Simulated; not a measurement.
# How the atoms sit in ScAlN₂

ScAlN₂ (space group P4̄m2, No. 115); a = 3.278 Å and c = 4.679 Å. Cell and atoms were relaxed with PBE.

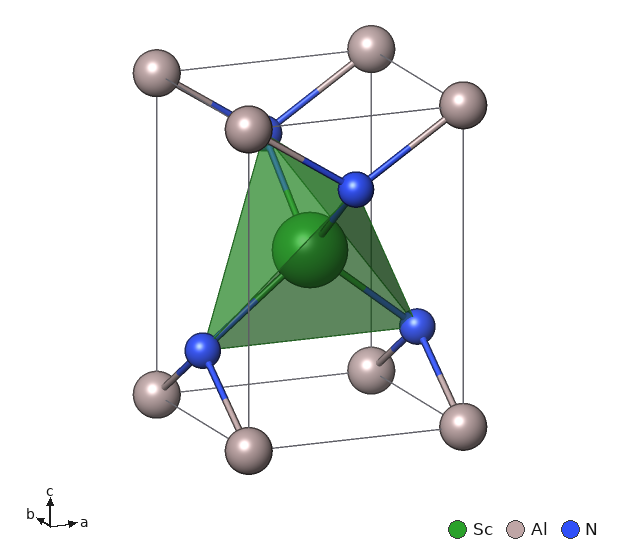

The Sc atoms sit inside the shaded polyhedra. Thin lines mark the conventional cell.

Around each Sc lie four N, at the corners of a tetrahedron, 2.09 Å away. Around each Al lie four N, at the corners of a tetrahedron, 1.95 Å away. The ScN₄ tetrahedra share corners with one another. The AlN₄ tetrahedra share corners with one another. Each N is bound to two Al and two Sc. The bonds link all atoms into one three-dimensional net.

With 1 formula unit in a cell of 50.3 Å³ the density is 3.30 g/cm³. This arrangement was built for the calculation; it isn't taken from a measured crystal.

Measured cost: 6.8 s on 2 threads of Arm Neoverse V2, shared host (cell relaxation, PBE, ScAlN2, 4 atoms, k-mesh 8×8×6, cutoff 420 eV).
